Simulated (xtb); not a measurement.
## Run report: BSiH₃BrO (charge +1), energy and gradient calculation

- system: BSiH₃BrO, charge +1
- method: GFN0-xTB (xtb 6.7.1)

The geometry is that of the parent species in another charge or spin state. The geometry comes from this level: PBE0-D4/def2-TZVP.

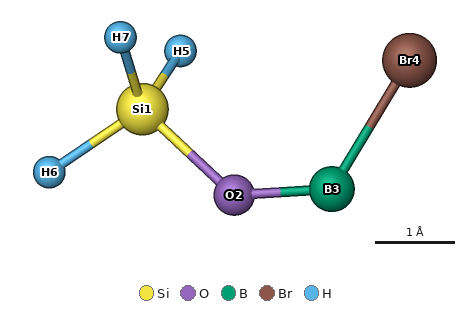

The structure (ball-and-stick view, seen at a tilt; atoms are numbered from 1 in the order of the input). Bond lengths as drawn: B–Br 1.93 Å, B–O 1.32 Å, H–Si 1.48 Å and O–Si 1.68 Å.

Results in brief

| quantity | value |
| --- | --- |
| outcome | converged |
| electrons treated | 22 |
| total energy | −10.099159 hartree |
| dispersion energy | −0.001508 hartree |
| basis functions | 34 |
| largest force | 3.230 eV/Å |
| HOMO | −11.54 eV |
| LUMO | −8.60 eV |
| hardware | 1 thread of Intel Xeon @ 2.50GHz (Skylake/Cascade Lake), 192 GiB of memory available, shared host |
| peak memory | 0.069 GiB |

Input file (geom.xyz)
```
7

Si     0.14740000     0.89350000    -0.01460000
O     -0.61990000    -0.36540000     0.78480000
B     -0.69660000    -1.66960000     0.62700000
Br     0.18340000    -2.66190000    -0.78110000
H     -0.34160000     0.94650000    -1.41080000
H     -0.22130000     2.12030000     0.72290000
H      1.61000000     0.66870000     0.02610000
```

Run as:
```bash
xtb geom.xyz -c 1 --grad --gfn0 --json | tee run.log
```

The program's output
```
* xtb version 6.7.1
   ID    Z sym.   atoms
    1   14 Si     1
    2    8 O      2
    3    5 B      3
    4   35 Br     4
    5    1 H      5-7

           -------------------------------------------------
          |                Calculation Setup                |
           -------------------------------------------------

          program call               : xtb geom.xyz -c 1 --grad --gfn0 --json
          coordinate file            : geom.xyz
          omp threads                :                     1

########################################################################
[WARNING] Please study the warnings concerning your input carefully
-1- prog_main_parseArguments: The use of '--gfn0' is discouraged, please use '--gfn 0' next time
########################################################################

           -------------------------------------------------
          |                 G F N 0 - x T B                 |
           -------------------------------------------------

      * Hamiltonian:
        H0-scaling (s, p, d)           2.000000    2.486800    2.270000
        zeta-weighting                 1.000000
      * Dispersion:
        s8                             2.850000
        a1                             0.800000
        a2                             4.600000
        s9                             0.000000
      * Repulsion:
        kExp                           1.500000
        rExp                           1.000000
      * Coulomb:
        alpha                          0.000000
        third order                    atomic
        anisotropic                    false
      * Polar bond correction:
        rad-shift                      0.053700
        strength                      -0.012900
        en-exp                         3.484700
        en-scale                       0.509700

          ...................................................
          :                      SETUP                      :
          :.................................................:
          :  # basis functions                  34          :
          :  # atomic orbitals                  32          :
          :  # shells                           16          :
          :  # electrons                        22          :
          :  electronic temp.          300.0000000     K    :
          :  accuracy                    1.0000000          :
          :  -> integral cutoff          0.2500000E+02      :
          :  -> integral neglect         0.1000000E-07      :
          ...................................................
  Checking positiv definite overlap ...  done.

         #    Occupation            Energy/Eh            Energy/eV
      -------------------------------------------------------------
         1        2.0000           -0.7322946             -19.9267
       ...           ...                  ...                  ...
         5        2.0000           -0.4802135             -13.0673
         6        2.0000           -0.4799640             -13.0605
         7        2.0000           -0.4758518             -12.9486
         8        2.0000           -0.4589733             -12.4893
         9        2.0000           -0.4514772             -12.2853
        10        2.0000           -0.4289534             -11.6724
        11        2.0000           -0.4241941             -11.5429 (HOMO)
        12                         -0.3161581              -8.6031 (LUMO)
        13                         -0.2442614              -6.6467
        14                         -0.2219205              -6.0388
        15                         -0.2180061              -5.9322
        16                         -0.2051979              -5.5837
       ...                                ...                  ...
        32                          0.7796297              21.2148
      -------------------------------------------------------------
                  HL-Gap            0.1080360 Eh            2.9398 eV
             Fermi-level            0.0000000 Eh            0.0000 eV

 EHT (total)                   0 d,  0 h,  0 min,  0.004 sec
 EHT setup                      ...        0 min,  0.000 sec (  1.938%)
 Coordination number            ...        0 min,  0.000 sec (  0.787%)
 EEQ model density              ...        0 min,  0.000 sec (  1.137%)
 D4 Dispersion                  ...        0 min,  0.000 sec (  3.814%)
 Integral evaluation            ...        0 min,  0.001 sec ( 28.388%)
 Cholesky factorization         ...        0 min,  0.000 sec (  1.073%)
 Zeroth order Hamiltonian       ...        0 min,  0.000 sec ( 10.041%)
 Gradient calculation           ...        0 min,  0.002 sec ( 47.749%)

         :::::::::::::::::::::::::::::::::::::::::::::::::::::
         ::                     SUMMARY                     ::
         :::::::::::::::::::::::::::::::::::::::::::::::::::::
         :: total energy             -10.099159033362 Eh    ::
         :: gradient norm              0.085502032124 Eh/a0 ::
         :: HOMO-LUMO gap              2.939808221640 eV    ::
         ::.................................................::
         :: H0 energy                -11.499352276302 Eh    ::
         :: repulsion energy           0.067969678402 Eh    ::
         :: electrostat energy         1.341858228724 Eh    ::
         :: -> Gsolv                   0.000000000000 Eh    ::
         ::    -> Gsasa                0.000000000000 Eh    ::
         ::    -> Gshift               0.000000000000 Eh    ::
         :: dispersion energy         -0.001508167567 Eh    ::
         :: short-range corr.         -0.008126496619 Eh    ::
         :: add. restraining           0.000000000000 Eh    ::
         :: total charge               1.000000000000 e     ::
         :::::::::::::::::::::::::::::::::::::::::::::::::::::

           -------------------------------------------------
          |                Property Printout                |
           -------------------------------------------------

    * Orbital Energies and Occupations

         #    Occupation            Energy/Eh            Energy/eV
      -------------------------------------------------------------
         1        2.0000           -0.7322946             -19.9267
         2        2.0000           -0.6851047             -18.6426
         3        2.0000           -0.6069848             -16.5169
         4        2.0000           -0.5256649             -14.3041
         5        2.0000           -0.4802135             -13.0673
         6        2.0000           -0.4799640             -13.0605
         7        2.0000           -0.4758518             -12.9486
         8        2.0000           -0.4589733             -12.4893
         9        2.0000           -0.4514772             -12.2853
        10        2.0000           -0.4289534             -11.6724
        11        2.0000           -0.4241941             -11.5429 (HOMO)
        12                         -0.3161581              -8.6031 (LUMO)
        13                         -0.2442614              -6.6467
        14                         -0.2219205              -6.0388
        15                         -0.2180061              -5.9322
        16                         -0.2051979              -5.5837
        17                         -0.1557980              -4.2395
        18                         -0.1042003              -2.8354
        19                         -0.1041904              -2.8352
        20                         -0.0840759              -2.2878
        21                         -0.0555666              -1.5120
        22                         -0.0431648              -1.1746
       ...                                ...                  ...
        32                          0.7796297              21.2148
      -------------------------------------------------------------
                  HL-Gap            0.1080360 Eh            2.9398 eV
             Fermi-level            0.0000000 Eh            0.0000 eV

     #   Z          covCN         q      C6AA      α(0)
     1  14 Si       3.566     0.579   135.921    21.649
     2   8 O        1.564    -0.288    18.720     5.849
     3   5 B        1.690     0.392    42.083    12.866
     4  35 Br       0.858    -0.031   181.360    21.727
     5   1 H        0.913     0.111     1.689     2.033
     6   1 H        0.914     0.125     1.573     1.961
     7   1 H        0.913     0.111     1.688     2.032

 Mol. C6AA /au·bohr⁶  :       1565.287494
 Mol. C8AA /au·bohr⁸  :      77359.451084
 Mol. α(0) /au        :         68.117330

Wiberg/Mayer (AO) data.
largest (>0.10) Wiberg bond orders for each atom

 ---------------------------------------------------------------------------
     #   Z sym  total        # sym  WBO       # sym  WBO       # sym  WBO
 ---------------------------------------------------------------------------
     1  14 Si   3.708 --     2 O    0.949     5 H    0.887     7 H    0.887
                             6 H    0.883
     2   8 O    2.546 --     3 B    1.480     1 Si   0.949
     3   5 B    2.730 --     2 O    1.480     4 Br   1.160
     4  35 Br   1.269 --     3 B    1.160
     5   1 H    0.908 --     1 Si   0.887
     6   1 H    0.907 --     1 Si   0.883
     7   1 H    0.908 --     1 Si   0.887
 ---------------------------------------------------------------------------

Topologies differ in total number of bonds
Writing topology from bond orders to xtbtopo.mol

 dipole moment from electron density (au)
     X       Y       Z
  -1.4543  -2.6920   1.4682  total (Debye):    8.626

           -------------------------------------------------
          | TOTAL ENERGY              -10.099159033362 Eh   |
          | GRADIENT NORM               0.085502032124 Eh/α |
          | HOMO-LUMO GAP               2.939808221640 eV   |
           -------------------------------------------------

------------------------------------------------------------------------
------------------------------------------------------------------------
 total:
 *  cpu-time:     0 d,  0 h,  0 min,  0.019 sec
 * ratio c/w:     0.999 speedup
 SCF:
 *  cpu-time:     0 d,  0 h,  0 min,  0.004 sec
 * ratio c/w:     0.996 speedup
```

Standard error
```
normal termination of xtb
```

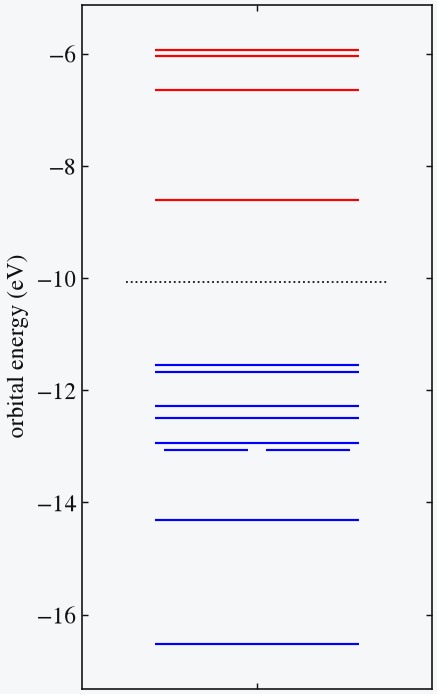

Orbital energies near the frontier; the dotted line parts filled from empty levels, and levels within 0.02 eV of each other stand side by side. Highest filled −11.54 eV, lowest empty −8.60 eV, 2.94 eV apart.
